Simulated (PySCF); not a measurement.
System: CH11NSi4 (SMILES [SiH3]C[Si]N([SiH3])[SiH3]).

```xyz
17

Si    0.4850    1.3323   -0.8761
C     1.9463    0.5095    0.0333
Si    2.3318   -1.2346   -0.5736
N    -0.9361    0.6520   -0.0858
Si   -2.5023    1.1868   -0.7280
Si   -1.0659   -0.4784    1.2719
H     1.8316    0.4722    1.1309
H     2.8336    1.1269   -0.1942
H     2.2645   -1.2925   -2.0680
H     1.3296   -2.2025   -0.0323
H     3.6969   -1.6720   -0.1493
H    -3.3754   -0.0074   -0.9478
H    -3.1899    2.0928    0.2411
H    -2.2733    1.8979   -2.0171
H     0.1104   -0.3687    2.1801
H    -1.1960   -1.8857    0.7931
H    -2.3004   -0.1288    2.0413
```

Geometry: PBE0-D3(BJ)/def2-SVP.

Level of theory: PBE0/pcSseg-1, SCF density, gas phase, non-relativistic (PySCF).

Q: What can the converged electron density and electron localisation function tell about the bonding?

A: Si–N (1.76 Å): ρ is about 0.96 e/Å³ halfway; the ELF peaks at about 0.90 between the atoms: a polar covalent bond.
C–Si (1.91 Å): the density is about 0.88 e/Å³ at the midpoint; the ELF peaks at about 0.95 between the atoms; a covalent bond.

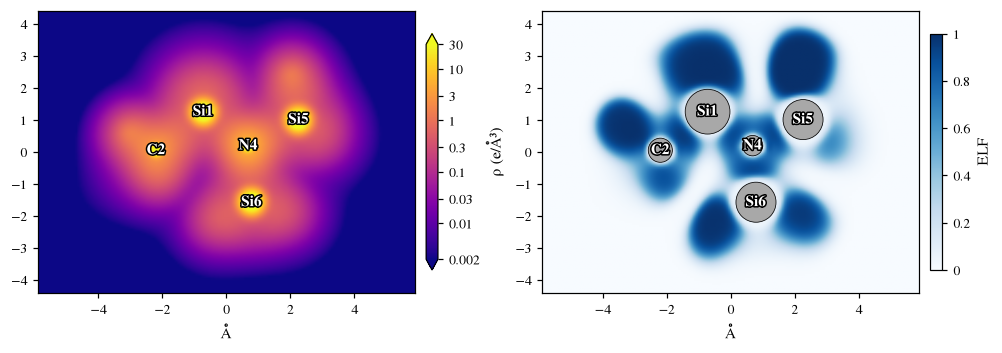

Computed electron density and electron localisation function on the plane of atoms Si1, N4 and Si6, in this order. Grey discs cover the atomic cores in the ELF map. 

The PBE0/pcSseg-1 NMR shielding run behind this (17 atoms in its input) took 37 s of wall time on one thread of Arm Neoverse V2, with a peak memory of 0.92 GiB. The host was shared with other jobs.
